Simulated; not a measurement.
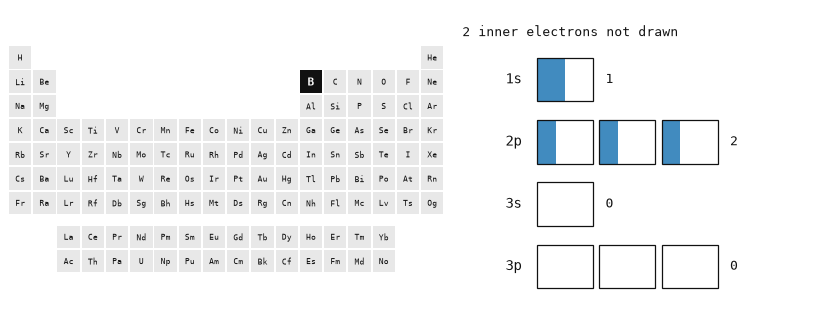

*Left, the place of boron in the periodic table; right, the outer shells as the input fills them: a box for each of the 2l + 1 orbitals, shaded by the share of the shell that is filled, with the electron count at the right.*

Run report: B, atomic calculation

B, configuration 1s1 2s2 2p2 3s0 3p0. Level asked for: scalar-relativistic Kohn-Sham, BP86, spin-polarised, spherical densities, finite nucleus (a radial solver).

### Input file
```
Z 5
configuration 1s1 2s2 2p2 3s0 3p0
relativity scalar-relativistic
functional b88,p86
spin polarised
nucleus finite rms 2.406 fm
c 137.035999084
```

Energies in input and log are in hartree, lengths in bohr (the nuclear radius in fm).

Launched within a batch (the task file carries these settings):
```bash
python <driver script> task.json out
```

### Output
```
1s      1   1.0000          -8.34057809
2s      1   1.0000          -0.48172326
3s      1   0.0000          -0.12641481
3p      1   0.0000          -0.09193381
1s      2   0.0000          -6.56280388
2s      2   1.0000          -0.36258843
2p      2   0.0000          -0.33688742
3s      2   0.0000          -0.12641481
3p      2   0.0000          -0.09193381
Etot 261454439.9046402
Ekin 56012.11069173041
Encl -130726.22213017989
Eh 261789398.21329683
Exc -260244.19721819233
err 1458590.2903253718
it 135
```

### What the run reported

- outcome: not converged
- total energy: 261454439.9046 hartree
- kinetic energy: 56012.1107 hartree
- electron–nucleus energy: −130726.2221 hartree
- Hartree energy: 261789398.2133 hartree
- exchange–correlation energy: −260244.1972 hartree
- SCF iterations: 135
- hardware: 1 CPU thread, shared host

### Diagnosis

The run did not meet its convergence test in 135 iterations, so its last values are not results.

Time and hardware: the run behind this lasted 0.49 s of wall time on one thread (processor not recorded).
